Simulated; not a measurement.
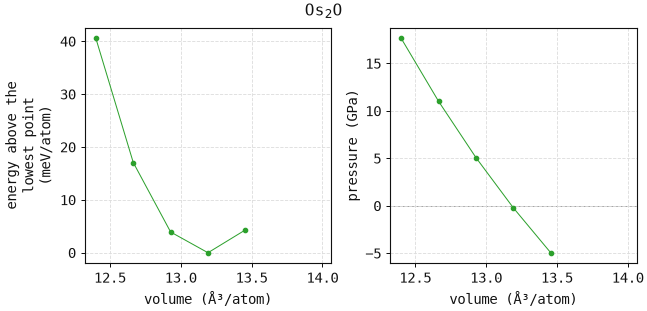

The picture above shows the energy above the lowest point and pressure against volume for Os₂O, space group Fm-3m (No. 225) (one of a set of cubic test structures, which need not be the stable phase).

Method: equation of state of a cubic crystal from periodic Kohn-Sham density functional theory without spin, third-order Birch-Murnaghan fit to the free energies; pressure corrected for the finite basis (development build). Level: PBE.

```json
{"setting": "structure type", "value": "antifluorite"}
{"setting": "atoms in cell", "value": "3"}
{"setting": "space group number", "value": "225"}
{"setting": "lattice centring", "value": "face-centred primitive"}
{"setting": "k mesh", "value": "18×18×18"}
{"setting": "occupation method", "value": "Fermi–Dirac"}
{"setting": "occupation width", "value": "0.06123 eV"}
{"setting": "wave cutoff", "value": "420 eV"}
{"setting": "datasets", "value": "soft-1 PAW"}
{"setting": "density tolerance", "value": "1e-07 eV"}
{"setting": "bands", "value": "23"}
{"setting": "density cutoff ratio", "value": "4"}
{"setting": "search for lower states", "value": "default"}
```

The points at volume 13.72 Å³/atom and 13.98 Å³/atom are left out of the plot. What values does the calculation give there?

```json
{"volume (Å³/atom)": "13.72", "energy above the lowest point (meV/atom)": "16.0", "pressure (GPa)": "-9.2"}
{"volume (Å³/atom)": "13.98", "energy above the lowest point (meV/atom)": "34.2", "pressure (GPa)": "-12.9"}
```

Limits of the calculation: cubic model structure, not the ambient form.
